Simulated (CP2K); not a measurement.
**Cl2FHSi (SMILES F[SiH](Cl)Cl): a chain of runs**

Aim: a geometry optimisation (singlet Cl2FHSi, PM3), then energy and forces (doublet Cl2FHSi+, PM3), then a structure relaxation (doublet Cl2FHSi+, PM3), then energy and gradient (singlet Cl2FHSi, PM3) of Cl2FHSi and its partners. 

The calculation is run with CP2K 2026.2.

## (1) Starting point

Cl2FHSi: 5 atoms, total charge 0, spin state singlet. SMILES: `F[SiH](Cl)Cl`. Geometry: relaxed at PBE0-D4/def2-TZVP. The run starts from this shape.

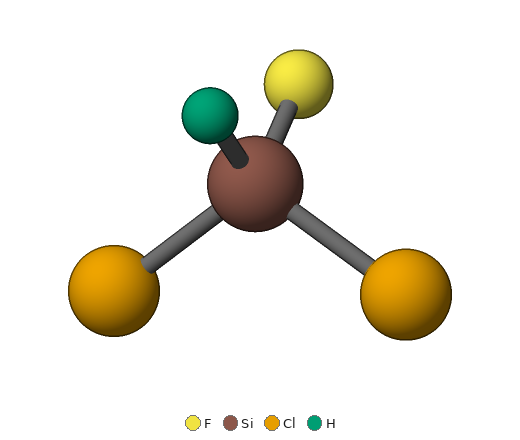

Viewed from a chosen angle; fluorine yellow, silicon brown, chlorine amber, hydrogen teal.

## (2) A structure relaxation at PM3 (run 1)

Input file job.inp:

```
&GLOBAL
  PROJECT job
  RUN_TYPE GEO_OPT
  PRINT_LEVEL LOW
&END GLOBAL

&FORCE_EVAL
  METHOD QUICKSTEP
  &DFT
    &QS
      METHOD PM3
      EPS_DEFAULT 1.0E-10
      &SE
        &COULOMB
          CUTOFF [angstrom] 50
          RC_RANGE [angstrom] 0
        &END COULOMB
        &EXCHANGE
          CUTOFF [angstrom] 50
          RC_RANGE [angstrom] 0
        &END EXCHANGE
      &END SE
    &END QS
    &POISSON
      PERIODIC NONE
      POISSON_SOLVER ANALYTIC
    &END POISSON
    &SCF
      SCF_GUESS ATOMIC
      EPS_SCF 1.0E-06
      MAX_SCF 80
      ADDED_MOS 2
      &DIAGONALIZATION
        ALGORITHM STANDARD
      &END DIAGONALIZATION
      &MIXING
        METHOD DIRECT_P_MIXING
        ALPHA 0.4
      &END MIXING
    &END SCF
    &PRINT
      &MOMENTS
        PERIODIC F
        REFERENCE COM
        MAX_MOMENT 1
      &END MOMENTS
      &MULLIKEN OFF
      &END MULLIKEN
      &HIRSHFELD OFF
      &END HIRSHFELD
    &END PRINT
  &END DFT
  &SUBSYS
    &CELL
      ABC 18.6 19 18.7
      PERIODIC NONE
    &END CELL
    &COORD
      F      0.035500    -0.682700     1.466900
      Si     0.115700    -0.048400     0.020800
      Cl    -0.511900     1.872300     0.131500
      Cl    -1.092800    -1.108700    -1.208300
      H      1.503300    -0.106100    -0.452400
    &END COORD
    &TOPOLOGY
      &CENTER_COORDINATES
      &END CENTER_COORDINATES
    &END TOPOLOGY
  &END SUBSYS
&END FORCE_EVAL

&MOTION
  &GEO_OPT
    OPTIMIZER BFGS
    MAX_ITER 100
    MAX_FORCE 4.5E-04
    RMS_FORCE 3.0E-04
  &END GEO_OPT
  &PRINT
    &TRAJECTORY
      &EACH
        GEO_OPT 1
      &END EACH
    &END TRAJECTORY
    &FORCES ON
      &EACH
        GEO_OPT 1
      &END EACH
    &END FORCES
    &RESTART OFF
    &END RESTART
    &RESTART_HISTORY OFF
    &END RESTART_HISTORY
  &END PRINT
&END MOTION
```

Started as:

```console
$ OMP_NUM_THREADS=1 cp2k.psmp job.inp > job.out
```

Standard output:

```text
CP2K| version string:                                       CP2K version 2026.2
 CP2K| Input file name                                                   job.inp

[... 170 lines left out ...]
 SE_DIPOLE| Derivative [a.u.]       0.00000000       0.00000000       0.00000000
[... 83 lines left out ...]
 OPT| Total energy [hartree]                                      -42.8621426059
[... 86 lines left out ...]
 OPT| Convergence limit for maximum step size                       0.0030000000
[... 77 lines left out ...]
 OPT| Maximum step size is converged                                          NO
[... 78 lines left out ...]
 OPT| Convergence limit for RMS step size                           0.0015000000
[... 62 lines left out ...]
 SE_DIPOLE| Derivative [a.u.]       0.00000000       0.00000000       0.00000000
[... 29 lines left out ...]
 -------------------------------------------------------------------------------
```

Run time: 1.1 s. Hardware: 1 thread of Intel Xeon Platinum 8488C (Sapphire Rapids), shared host; peak memory 0.18 GiB.

Steps, from the record of the run:

```
step  energy from the first frame kept (eV)  largest force (eV/Å)
   1                                 0.0000                0.3551
   2                                -0.0109                0.1799
   3                                -0.0117                0.1153
   4                                -0.0121                0.0131
   5                                -0.0121                0.0066
   6                                -0.0121                0.0066
```

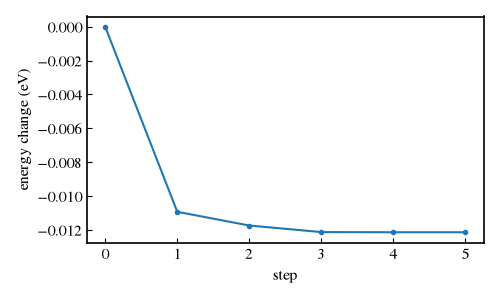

Energy along the run.

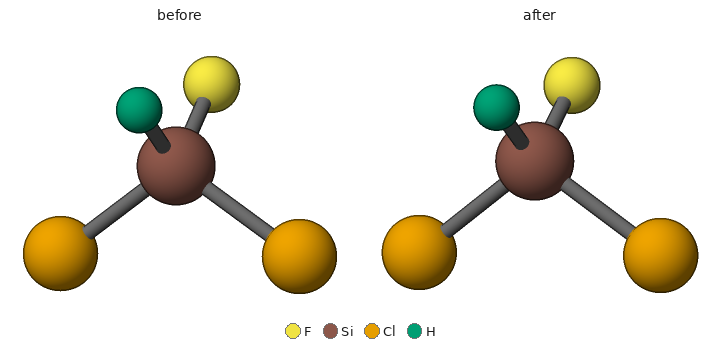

Before and after, at one scale.

After the run. Bond lengths: F1–Si2 1.578 Å, Si2–Cl3 2.070 Å, Si2–Cl4 2.070 Å, Si2–H5 1.490 Å. Angles: F1–Si2–Cl3 106.0°, F1–Si2–Cl4 106.0°, Cl3–Si2–Cl4 108.2°, F1–Si2–H5 114.4°, Cl3–Si2–H5 111.0°, Cl4–Si2–H5 111.0°.

## (3) The doublet cation: energy and gradient at PM3 (run 2)

Input file mol.inp:

```
&FORCE_EVAL
  METHOD Quickstep
  &DFT
    CHARGE 1
    MULTIPLICITY 2
    UKS T
    &QS
      METHOD PM3
      EPS_DEFAULT 1.0E-10
      &SE
        &COULOMB
          CUTOFF [angstrom] 50
          RC_RANGE [angstrom] 0
        &END COULOMB
        &EXCHANGE
          CUTOFF [angstrom] 50
          RC_RANGE [angstrom] 0
        &END EXCHANGE
      &END SE
    &END QS
    &POISSON
      PERIODIC NONE
      POISSON_SOLVER ANALYTIC
    &END POISSON
    &SCF
      SCF_GUESS ATOMIC
      EPS_SCF 1.0E-06
      MAX_SCF 30
      &OT ON
        MINIMIZER DIIS
        PRECONDITIONER FULL_SINGLE_INVERSE
      &END OT
      &OUTER_SCF
        EPS_SCF 1.0E-06
        MAX_SCF 5
      &END OUTER_SCF
    &END SCF
    &PRINT
      &MOMENTS
        PERIODIC F
        REFERENCE COM
        MAX_MOMENT 1
      &END MOMENTS
      &MO_CUBES
        NLUMO 3
        NHOMO -1
        WRITE_CUBE F
      &END MO_CUBES
      &HIRSHFELD OFF
      &END HIRSHFELD
    &END PRINT
  &END DFT
  &SUBSYS
    &CELL
      ABC [angstrom] 18.7 19 18.7
      PERIODIC NONE
    &END CELL
    &COORD
      F      9.080213     8.443014    10.692551
      Si     9.254953     9.057485     9.249600
      Cl     8.562378    11.004609     9.372027
      Cl     7.975525     7.992924     8.018454
      H     10.650479     9.019369     8.729368
    &END COORD
    &TOPOLOGY
      &CENTER_COORDINATES
      &END CENTER_COORDINATES
    &END TOPOLOGY
  &END SUBSYS
  &PRINT
    &FORCES ON
    &END FORCES
  &END PRINT
&END FORCE_EVAL
&GLOBAL
  PROJECT mol
  RUN_TYPE ENERGY_FORCE
  PRINT_LEVEL MEDIUM
&END GLOBAL
```

Started as:

```console
$ OMP_NUM_THREADS=1 cp2k.psmp -i mol.inp -o mol.out
```

Standard output:

```text
CP2K| version string:                                       CP2K version 2026.2
 CP2K| Input file name                                                   mol.inp

[... 206 lines left out ...]
  Heat of formation [kcal/mol]:                                76.51741830353400
[... 33 lines left out ...]
  Heat of formation [kcal/mol]:                                73.26806040489829
[... 33 lines left out ...]
  Heat of formation [kcal/mol]:                                73.26637676158816
[... 30 lines left out ...]
  Total energy [eV]:                                        -1155.88445959039382
[... 17 lines left out ...]
 SE_DIPOLE| Dipole type                                             non-periodic
[... 4 lines left out ...]
 *** WARNING in qs_scf_post_se.F:140 :: Printing of MO cube files not ***
[... 45 lines left out ...]
 -------------------------------------------------------------------------------
```

It took 2.4 s on 1 thread of Intel Xeon Platinum 8488C (Sapphire Rapids), shared host; peak memory 0.19 GiB.

## (4) The doublet cation: a geometry optimisation at PM3 (run 3)

Input file job.inp:

```
&GLOBAL
    PROJECT job
    RUN_TYPE GEO_OPT
    PRINT_LEVEL LOW
&END GLOBAL

&FORCE_EVAL
    METHOD QUICKSTEP
    &DFT
        CHARGE 1
        MULTIPLICITY 2
        LSD T
        &QS
            METHOD PM3
            EPS_DEFAULT 1.0E-10
            &SE
                &COULOMB
                    CUTOFF [angstrom] 50
                    RC_RANGE [angstrom] 0
                &END COULOMB
                &EXCHANGE
                    CUTOFF [angstrom] 50
                    RC_RANGE [angstrom] 0
                &END EXCHANGE
            &END SE
        &END QS
        &POISSON
            PERIODIC NONE
            POISSON_SOLVER ANALYTIC
        &END POISSON
        &SCF
            SCF_GUESS ATOMIC
            EPS_SCF 1.0E-06
            MAX_SCF 30
            &OT
                MINIMIZER DIIS
                PRECONDITIONER FULL_SINGLE_INVERSE
            &END OT
            &OUTER_SCF
                EPS_SCF 1.0E-06
                MAX_SCF 5
            &END OUTER_SCF
        &END SCF
        &PRINT
            &MOMENTS
                PERIODIC F
                REFERENCE COM
                MAX_MOMENT 1
            &END MOMENTS
            &MULLIKEN OFF
            &END MULLIKEN
            &HIRSHFELD OFF
            &END HIRSHFELD
        &END PRINT
    &END DFT
    &SUBSYS
        &CELL
            ABC 18.7 19 18.7
            PERIODIC NONE
        &END CELL
        &COORD
            F      9.080213     8.443014    10.692551
            Si     9.254953     9.057485     9.249600
            Cl     8.562378    11.004609     9.372027
            Cl     7.975525     7.992924     8.018454
            H     10.650479     9.019369     8.729368
        &END COORD
        &TOPOLOGY
            &CENTER_COORDINATES
            &END CENTER_COORDINATES
        &END TOPOLOGY
    &END SUBSYS
&END FORCE_EVAL

&MOTION
    &GEO_OPT
        OPTIMIZER BFGS
        MAX_ITER 100
        MAX_FORCE 4.5E-04
        RMS_FORCE 3.0E-04
    &END GEO_OPT
    &PRINT
        &TRAJECTORY
            &EACH
                GEO_OPT 1
            &END EACH
        &END TRAJECTORY
        &FORCES ON
            &EACH
                GEO_OPT 1
            &END EACH
        &END FORCES
        &RESTART OFF
        &END RESTART
        &RESTART_HISTORY OFF
        &END RESTART_HISTORY
    &END PRINT
&END MOTION
```

Started as:

```console
$ OMP_NUM_THREADS=1 cp2k.psmp -i job.inp -o job.out
```

Standard output:

```text
CP2K| version string:                                       CP2K version 2026.2
 CP2K| Input file name                                                   job.inp

[... 101 lines left out ...]
  Step     Update method      Time    Convergence         Total energy    Change
[... 259 lines left out ...]
 OPT| Maximum gradient is converged                                           NO
[... 224 lines left out ...]
 OPT| Convergence limit for RMS gradient                            0.0003000000
[... 222 lines left out ...]
 OPT| RMS gradient is converged                                               NO
[... 248 lines left out ...]
  outer SCF iter =    1 RMS gradient =   0.82E-06 energy =        -42.4959791538
[... 195 lines left out ...]
 SE_DIPOLE| Derivative [a.u.]       0.00000000       0.00000000       0.00000000
[... 199 lines left out ...]
 SE_DIPOLE| Derivative [a.u.]       0.00000000       0.00000000       0.00000000
[... 29 lines left out ...]
 -------------------------------------------------------------------------------
```

Wall time 6.6 s (1 thread of Intel Xeon Platinum 8488C (Sapphire Rapids), shared host); peak memory 0.18 GiB.

The path in brief:

```
step  energy from the first frame kept (eV)  largest force (eV/Å)
   1                                 0.0000                1.5841
   2                                -0.3214                0.6397
   3                                -0.3596                0.3314
   4                                -0.3808                0.1560
   5                                -0.3830                0.0951
   6                                -0.3853                0.0418
   7                                -0.3858                0.0565
   8                                -0.3863                0.0677
   9                                -0.3865                0.0548
  10                                -0.3865                0.0219
  11                                -0.3866                0.0109
  12                                -0.3866                0.0109
```

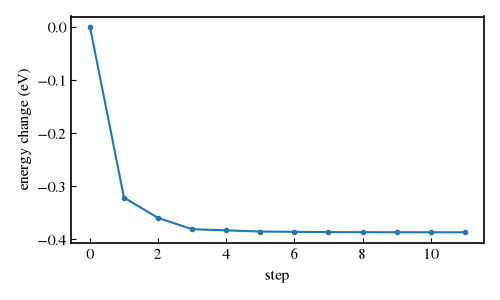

Energy along the run.

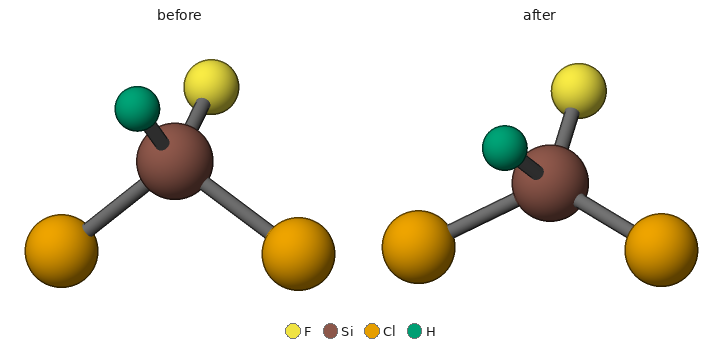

Before and after, at one scale.

After the run. Bond lengths: F1–Si2 1.541 Å, Si2–Cl3 1.949 Å, Si2–Cl4 1.949 Å, Si2–H5 1.659 Å. Angles: F1–Si2–Cl3 116.8°, F1–Si2–Cl4 116.8°, Cl3–Si2–Cl4 123.6°, F1–Si2–H5 112.2°, Cl3–Si2–H5 87.5°, Cl4–Si2–H5 87.6°.

## (5) Energy and gradient at PM3 (run 4)

Input file run.inp:

```
&GLOBAL
   PROJECT_NAME run
   RUN_TYPE ENERGY_FORCE
   PRINT_LEVEL MEDIUM
&END GLOBAL

&FORCE_EVAL
   METHOD Quickstep
   &DFT
      &QS
         METHOD PM3
         EPS_DEFAULT 1.0E-10
         &SE
            &COULOMB
               CUTOFF [angstrom] 50
               RC_RANGE [angstrom] 0
            &END COULOMB
            &EXCHANGE
               CUTOFF [angstrom] 50
               RC_RANGE [angstrom] 0
            &END EXCHANGE
         &END SE
      &END QS
      &POISSON
         PERIODIC NONE
         POISSON_SOLVER ANALYTIC
      &END POISSON
      &SCF
         SCF_GUESS ATOMIC
         EPS_SCF 1.0E-06
         MAX_SCF 80
         ADDED_MOS 2
         &DIAGONALIZATION
            ALGORITHM STANDARD
         &END DIAGONALIZATION
         &MIXING
            METHOD DIRECT_P_MIXING
            ALPHA 0.4
         &END MIXING
      &END SCF
      &PRINT
         &MOMENTS
            PERIODIC F
            REFERENCE COM
            MAX_MOMENT 1
         &END MOMENTS
         &MO ON
            ENERGIES T
            OCCUPATION_NUMBERS T
            NDIGITS 6
            &EACH
               QS_SCF 0
            &END EACH
            ADD_LAST NUMERIC
         &END MO
         &HIRSHFELD OFF
         &END HIRSHFELD
      &END PRINT
   &END DFT
   &SUBSYS
      &CELL
         ABC 18.1 19.1 18.8
         PERIODIC NONE
      &END CELL
      &COORD
         F      9.155556     8.396493    10.776485
         Si     8.967674     9.053717     9.395456
         Cl     8.897551    11.001234     9.349761
         Cl     8.295981     7.915262     7.962876
         H     10.391776     9.156862     8.549910
      &END COORD
      &TOPOLOGY
         &CENTER_COORDINATES
         &END CENTER_COORDINATES
      &END TOPOLOGY
   &END SUBSYS
   &PRINT
      &FORCES ON
      &END FORCES
   &END PRINT
&END FORCE_EVAL
```

Started as:

```console
$ OMP_NUM_THREADS=1 cp2k.psmp -i run.inp > run.out 2>&1
```

Standard output:

```text
CP2K| version string:                                       CP2K version 2026.2
 CP2K| Input file name                                                   run.inp

[... 186 lines left out ...]
  *** SCF run converged in    17 steps ***
[... 9 lines left out ...]
  Heat of formation [kcal/mol]:                              -140.25308331726112
[... 24 lines left out ...]
 SE_DIPOLE| Moment [a.u.]           0.29077927       0.21252011      -0.59769627
[... 1 line left out ...]
 SE_DIPOLE| Derivative [a.u.]       0.00000000       0.00000000       0.00000000
[... 44 lines left out ...]
 -------------------------------------------------------------------------------
```

Run time: 1 s. Hardware: 1 thread of Intel Xeon Platinum 8488C (Sapphire Rapids), shared host; peak memory 0.19 GiB.

## (6) Summary of results

```
                                                               quantity            value
                                    run 1, PM3: total energy at the end     -42.86219 Eh
                                              run 1, PM3: dipole moment           2.64 D
                                          run 1, PM3: heat of formation  -167.8 kcal/mol
                                    doublet cation, run 2: total energy     -42.47797 Eh
                               doublet cation, run 2: heat of formation    73.3 kcal/mol
                        doublet cation, run 2: largest force on an atom       1.927 eV/Å
                         doublet cation, run 3: total energy at the end     -42.49599 Eh
                               doublet cation, run 3: heat of formation    62.0 kcal/mol
                                               run 4, PM3: total energy     -42.81824 Eh
                                              run 4, PM3: dipole moment           1.77 D
                                                run 4, PM3: HOMO energy         -9.31 eV
                                                run 4, PM3: LUMO energy         -1.16 eV
                                              run 4, PM3: HOMO–LUMO gap          8.15 eV
                                          run 4, PM3: heat of formation  -140.3 kcal/mol
                                   run 4, PM3: largest force on an atom       4.579 eV/Å
adiabatic ionisation energy (to the doublet cation, no zero-point term)         9.965 eV
```

**Reading.** The adiabatic ionisation energy (to the doublet cation, no zero-point term) is 9.96 eV (961 kJ/mol). The largest force (run 4, PM3) is 4.58 eV/Å: the shape isn't a stationary point for this species at this level. The optimisation (run 1, PM3) took 5 steps. Mulliken charges (doublet cation, run 2) run from -0.26 on F1 to +1.21 on Si2. The optimisation (doublet cation, run 3) took 11 steps.
